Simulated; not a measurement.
Single-point calculation, with input and output: W

The run: single-point calculation of W (P6₃/mmc, 4 atoms in the cell). Method and program: DFT, PBE, all-electron LAPW, scalar-relativistic, no spin polarisation.

It belongs to a series of runs on one base structure; here: bulk in the slab's orientation, LAPW. Figures and captions count atoms from 1; the log counts them from 0 in places.

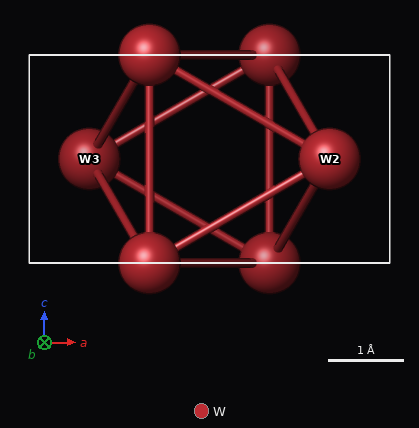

The structure as given in the input (ball-and-stick view of the cell of the calculation, along the b axis; atoms are numbered from 1 in the order of the input). An atom can appear more than once, as a periodic image. Near neighbours in the periodic cell (some may lie outside the picture): W has 12 W at 2.78 to 2.95 Å.

The input
```yaml
crystal:
  lattice:
    - [0.0, 4.8090188008, 0.0]
    - [0.0, 0.0, 4.9508412191]
    - [2.7764882992, 0.0, 0.0]
  atoms:
    - { symbol: W, position: [0.333333333, 0.25, 0.0] }
    - { symbol: W, position: [0.833333333, 0.25, 0.5] }
    - { symbol: W, position: [0.166666667, 0.75, 0.5] }
    - { symbol: W, position: [0.666666667, 0.75, 0.0] }
kpoints:
  mp_grid: { grid: [7, 7, 12] }
scf:
  occupations: { method: fermi_dirac, width: 0.05 }
hamiltonian:
  xc: pbe
  pseudopotentials: { kind: all_electron, lapw: { basis_error: 0.001 } }
output:
  forces: true
  stress: true
  eigenvalues: true
```

Run on 1 thread of Intel Xeon (Sapphire Rapids), 192 GiB of memory available, shared host.

Run as:
```bash
dft run input.yaml --threads 1 --pin off --max-ram 3584MiB --backend cpu --events-out ev --progress --plain --runs-dir out
```

Output
```
LAPW: plane waves up to 8.517 Å⁻¹, error target 1.0e-3 eV per atom; small_component_spin mean_spin; W in spheres of 1.388 Å, 38 of its electrons in bands, Dirac shells [] (how accurate: hamiltonian.pseudopotentials.lapw.basis_error, Limitations)
Engine: dft, x86_64-unknown-linux-gnu
Pseudopotentials: kind: all_electron
Pseudopotential: W, LAPW, valence charge 38, lapw/all_electron/scalar/gaussian/W, Koelling and Harmon's equation, gaussian nucleus
Functional definition: PBE
  parameter kappa = 0.804
  parameter beta = 0.06672455060314922
  exchange = pbe_x(kappa = kappa, mu = beta*pi^2/3)
  correlation = pbe_c(beta = beta)
Crystal: 4 atoms, lattice volume = 66.105 Å³
Basis set: ecut = 276.3769280141233 eV, 675 PW (Γ), exchange–correlation at level 2
Bands: 92, of which v1, the nominal top of the filled ones, is band 76 counted from 1 (75 counted from 0)
Symmetry: 16 space group operations
Space group: P63/mmc (ITA 194), of the structure as read, at distance tolerance 4.0e-5 Å
k-points: 112 of 588
Non-local potential: W, projectors of the file, none
Initial density: superposition of atomic densities (chi_scale 0.1, normalization cell)
Initial wavefunctions: plane waves of lowest kinetic energy (no species holds an atomic orbital)
Functional: x = pbe(κ = 0.804, μ = 0.2195149727645171), c = pbe(β = 0.06672455060314922)
iter 1 solved again at ethr=3.34e-4 eV; its pass at ethr=1.00e-1 eV (dr2=5.07e-1 eV) is discarded
SCF iter   1: F=—  HF=-1756807.674350 eV  |F-HF|=—  |Δ(HF+E_count)|=         —  Δρ=3.56e-2  dr2=5.08e-1  ethr=3.34e-4  ⟨swp⟩=2.8  Hψ=63468  notcnv=0
preconditioner: auto → Kerker (q_TF=auto, 3.134 Å⁻¹)  [metal: Δε(μ)=0.032 eV  Ē_g=29.305 eV  σ=0.050 eV  W_gap=0.16  n_scr=38 (ndim 8)  ℏωp=46.6 eV  f_vac=0.000  D(μ)=3.47/eV (n_scr^D=38)]
SCF iter   2: F=—  HF=-1756806.972974 eV  |F-HF|=—  |Δ(HF+E_count)|=   7.01e-1  Δρ=1.87e-2  dr2=1.73e-1  ethr=3.34e-4  ⟨swp⟩=2.1  Hψ=32151  notcnv=0  defer=1
SCF iter   3: F=—  HF=-1756806.914003 eV  |F-HF|=—  |Δ(HF+E_count)|=   5.90e-2  Δρ=1.13e-2  dr2=6.95e-2  ethr=1.14e-4  ⟨swp⟩=2.0  Hψ=30482  notcnv=0
SCF iter   4: F=—  HF=-1756806.890738 eV  |F-HF|=—  |Δ(HF+E_count)|=         —  Δρ=6.30e-3  dr2=2.45e-2  ethr=4.57e-5  ⟨swp⟩=2.0  Hψ=30486  notcnv=0
the basis was enlarged: its passes take 1.3 MiB over the memory plan, 1 of 1 planned eigensolver slots
iter 5 solved again at ethr=1.09e-6 eV; its pass at ethr=1.61e-5 eV (dr2=1.66e-3 eV) is discarded
SCF iter   5: F=—  HF=-1756806.890885 eV  |F-HF|=—  |Δ(HF+E_count)|=   1.47e-4  Δρ=1.56e-3  dr2=1.66e-3  ethr=1.09e-6  ⟨swp⟩=2.0  Hψ=51560  notcnv=0
SCF iter   6: F=—  HF=-1756806.891037 eV  |F-HF|=—  |Δ(HF+E_count)|=   1.52e-4  Δρ=4.26e-4  dr2=1.15e-4  ethr=1.09e-6  ⟨swp⟩=2.0  Hψ=30482  notcnv=0
SCF iter   7: F=—  HF=-1756806.891030 eV  |F-HF|=—  |Δ(HF+E_count)|=   7.30e-6  Δρ=1.41e-4  dr2=1.50e-5  ethr=7.56e-8  ⟨swp⟩=2.0  Hψ=30482  notcnv=0
SCF iter   8: F=—  HF=-1756806.891028 eV  |F-HF|=—  |Δ(HF+E_count)|=   1.84e-6  Δρ=3.22e-5  dr2=7.24e-7  ethr=9.88e-9  ⟨swp⟩=2.0  Hψ=30482  notcnv=0
SCF iter   9: F=-1756806.891028 eV  HF=-1756806.891028 eV  |F-HF|=2.91e-8  |Δ(HF+E_count)|=   1.22e-7  Δρ=9.89e-6  dr2=4.97e-8  ethr=4.77e-10  ⟨swp⟩=2.0  Hψ=30482  notcnv=0
SCF 1 converged in 9 iterations: F = -1756806.891028 eV  dr2 = 4.97e-8
SCF converged after 9 iterations
Free energy (F): -1756806.891028 eV
Harris-Foulkes:  -1756806.891028 eV  (|F-HF|=2.91e-8)
Internal energy: -1756806.857974 eV  (E = F + TS)
E sigma→0 (E₀):  -1756806.874501 eV
Entropy (-TS):   -0.033054 eV (-8.263 meV/atom)
Fermi energy:    27.482275 eV
--- Per-component energies (eV) ---
  E_band       = -8257.840424
  E_kinetic    = 1967533.084594
  E_xc         = -35331.671069
  E_electrostatic = -3689008.271499  (all electrons and nuclei)
  E_smearing   = -0.033054  (= −TS)
  E_closure    = 0.000000  (closes the sum)
  E_atoms      = -1756763.154492  (free atoms, spherical and without spin; not in F)
  Σ components = -1756806.891028   (vs F -1756806.891028, Δ=0.00e0)
  Basis errors (estimates in eV, not in F): energy 2.5e-4 per atom: plane waves 2.2e-4 (1.1e-4 summed), levels above the bands 1.6e-100, relativity 7.1e-8, radial functions 3.1e-5, core shells 1.6e-6; eigenvalues (radial functions only) 1.0e-6; not estimated: angular momenta, meshes, grids; target (lapw.basis_error) 1.0e-3; muffin-tin radii W 1.388 Å
--- Forces (eV/Å), atoms counted from 1 ---
  atom   1  W      0.00000000     0.00681117     0.00000000
  atom   2  W      0.00000000     0.00681117     0.00000000
  atom   3  W      0.00000000    -0.00681117     0.00000000
  atom   4  W      0.00000000    -0.00681117     0.00000000
  max |Σ_I F_I| component: 1.73e-18 eV/Å
--- Stress (GPa, compression-positive) ---
       -0.063445       0.000000       0.000000
        0.000000       0.195588       0.000000
        0.000000       0.000000      -0.163943
  P = ⅓ Tr σ = -0.0106 GPa (-0.106 kbar)
--- Band table (eV; the first three rows and the last of 112) ---
  k-point 0: bands = ["-205.2449", "-205.2449", "-205.2449", "-205.2449", "-205.2441", "-205.2441", "-205.2441", "-205.2441", "-205.2171", "-205.2171", "-205.2171", "-205.2171", "-205.2142", "-205.2142", "-205.2142", "-205.2142", "-205.2141", "-205.2141", "-205.2141", "-205.2141", "-46.2220", "-46.1529", "-46.0987", "-46.0762", "-11.0230", "-10.9731", "-10.9011", "-10.5066", "-10.2211", "-10.1902", "-10.0795", "-10.0267", "-9.8885", "-9.8874", "-9.7971", "-9.7960", "-0.4281", "-0.4197", "-0.4166", "-0.4166", "-0.4128", "-0.4127", "-0.4121", "-0.4115", "-0.4111", "-0.4076", "-0.4013", "-0.4013", "-0.3997", "-0.3982", "-0.3974", "-0.3967", "-0.3955", "-0.3937", "-0.3839", "-0.3832", "-0.3823", "-0.3816", "-0.3771", "-0.3667", "-0.3604", "-0.3598", "-0.3386", "-0.3378", "18.4473", "21.6163", "22.4995", "22.5247", "23.0805", "25.7925", "26.2102", "26.5847", "27.0541", "27.0544", "27.0991", "27.1739", "27.3290", "27.6210", "27.6212", "29.4880", "29.4888", "31.7407", "31.7414", "32.1155", "33.1224", "33.4271", "34.0136", "34.4857", "36.1971", "37.9460", "38.1094", "39.8693"]
  k-point 1: bands = ["-205.2449", "-205.2449", "-205.2449", "-205.2449", "-205.2441", "-205.2441", "-205.2441", "-205.2441", "-205.2171", "-205.2171", "-205.2171", "-205.2171", "-205.2142", "-205.2142", "-205.2142", "-205.2142", "-205.2141", "-205.2141", "-205.2141", "-205.2141", "-46.2162", "-46.1487", "-46.0963", "-46.0753", "-10.9996", "-10.9549", "-10.8785", "-10.4943", "-10.2378", "-10.2279", "-10.0816", "-10.0778", "-9.9470", "-9.9065", "-9.8554", "-9.8081", "-0.4266", "-0.4196", "-0.4169", "-0.4159", "-0.4137", "-0.4119", "-0.4110", "-0.4104", "-0.4100", "-0.4077", "-0.4021", "-0.4007", "-0.3988", "-0.3978", "-0.3972", "-0.3963", "-0.3963", "-0.3930", "-0.3838", "-0.3838", "-0.3832", "-0.3818", "-0.3793", "-0.3693", "-0.3599", "-0.3593", "-0.3410", "-0.3402", "18.6640", "21.8460", "22.7482", "22.7856", "23.1420", "25.8362", "26.2083", "26.4293", "26.8094", "26.9212", "27.0984", "27.1710", "27.2603", "27.4249", "27.8239", "29.1448", "29.3441", "31.8100", "31.8130", "32.2962", "32.3049", "32.5854", "34.5458", "35.5766", "36.1625", "37.9333", "38.5567", "38.6316"]
  k-point 2: bands = ["-205.2449", "-205.2449", "-205.2449", "-205.2449", "-205.2441", "-205.2441", "-205.2441", "-205.2441", "-205.2171", "-205.2171", "-205.2171", "-205.2171", "-205.2142", "-205.2142", "-205.2142", "-205.2142", "-205.2141", "-205.2141", "-205.2141", "-205.2141", "-46.1998", "-46.1369", "-46.0899", "-46.0733", "-10.9319", "-10.9025", "-10.8133", "-10.4593", "-10.3645", "-10.2492", "-10.2145", "-10.1023", "-10.0885", "-10.0412", "-9.9350", "-9.8480", "-0.4224", "-0.4194", "-0.4177", "-0.4161", "-0.4118", "-0.4098", "-0.4097", "-0.4086", "-0.4077", "-0.4065", "-0.4043", "-0.4022", "-0.3990", "-0.3988", "-0.3981", "-0.3923", "-0.3912", "-0.3912", "-0.3876", "-0.3843", "-0.3836", "-0.3831", "-0.3824", "-0.3761", "-0.3584", "-0.3580", "-0.3473", "-0.3467", "19.2807", "22.4771", "23.3034", "23.4089", "23.4909", "25.7281", "25.9973", "26.0097", "26.1850", "26.5723", "26.8500", "26.9469", "27.3728", "27.8948", "28.3693", "28.4566", "29.0689", "31.1013", "31.2159", "31.8740", "31.8805", "33.5181", "35.1036", "35.9146", "36.0100", "37.1291", "38.8490", "39.8773"]
  k-point 111: bands = ["-205.2449", "-205.2449", "-205.2449", "-205.2449", "-205.2441", "-205.2441", "-205.2441", "-205.2441", "-205.2171", "-205.2171", "-205.2171", "-205.2171", "-205.2142", "-205.2142", "-205.2142", "-205.2142", "-205.2141", "-205.2141", "-205.2141", "-205.2141", "-46.0900", "-46.0900", "-46.0849", "-46.0849", "-11.0355", "-11.0355", "-11.0059", "-11.0059", "-10.3263", "-10.3263", "-10.2654", "-10.2654", "-10.1326", "-10.1326", "-10.0963", "-10.0963", "-0.4208", "-0.4208", "-0.4177", "-0.4177", "-0.4141", "-0.4141", "-0.4121", "-0.4121", "-0.4081", "-0.4081", "-0.4066", "-0.4066", "-0.3966", "-0.3966", "-0.3960", "-0.3960", "-0.3848", "-0.3848", "-0.3845", "-0.3845", "-0.3743", "-0.3743", "-0.3719", "-0.3719", "-0.3601", "-0.3601", "-0.3600", "-0.3600", "22.0476", "22.0476", "22.3457", "22.3457", "24.0440", "24.0440", "24.1625", "24.1625", "27.9544", "27.9544", "28.8732", "28.8732", "28.8934", "28.8934", "29.7868", "29.7868", "32.0409", "32.0409", "32.5089", "32.5089", "33.3587", "33.3587", "33.6571", "33.6571", "37.9794", "37.9794", "38.1244", "38.1244"]
```

Results in brief

```csv
quantity,value
outcome,converged
space group (tolerance 0.01 Å),P6₃/mmc (194)
electrons in bands (core shells apart),152
free energy,−1756806.8910 eV
Fermi energy,27.482 eV
pressure,−0.01 GPa
largest force (length of the vector),0.007 eV/Å
wall time,3.2 min
peak memory,1.4 GiB
```

Notes

Spin–orbit coupling is left out, which matters for W.
